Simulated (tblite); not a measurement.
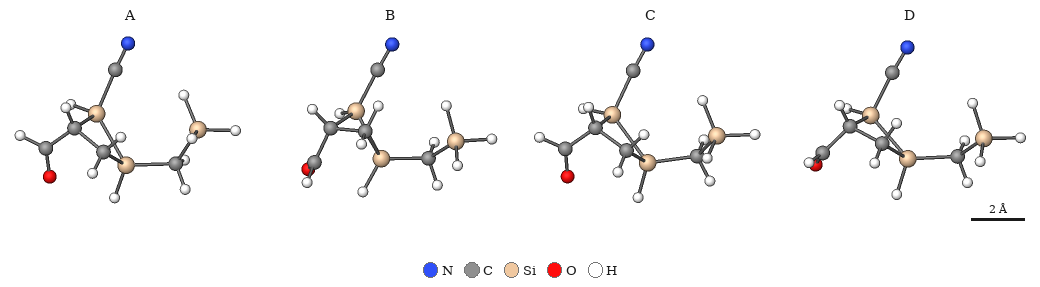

4 geometries from one relaxation of C5H11NOSi3, in shuffled order. The picture is a ball-and-stick view, seen face on.

Level of theory: GFN2-xTB geometry optimisation, gas phase in tblite 0.8.0. 

> Put them in the order of the run, from the start to the converged end.

B, D, C, A. They are steps 0, 42, 85, 214, at +2.216 eV, +0.260 eV, +0.074 eV relative to the last. The energy falls by 2.216 eV in 214 geometry steps. The largest move after the best rigid fit is that of an H atom, 2.20 Å. Largest moves by element: H 2.20 Å, C 0.79 Å, O 0.77 Å, Si 0.48 Å, N 0.17 Å. Near-neighbour distances that change, for instance: C–Si 2.583 → 3.189 Å, C–Si 2.346 → 2.695 Å, C–Si 2.362 → 2.672 Å, Si–Si 2.212 → 2.353 Å. Bond angles that change, for instance: Si–Si–H 117.7° → 135.0°, C–Si–H 115.7° → 100.6°, Si–C–C 87.0° → 99.1°. Among other motions, torsion angles change about C–C by about 95°, C–Si by about 40°, C–C by about 25°.

Time and hardware: the GFN2-xTB geometry optimisation behind this (21 atoms in its input) took 2.8 s of wall time on one thread of Arm Neoverse V1, with a peak memory of 0.18 GiB. The host was shared, so the time is rough.
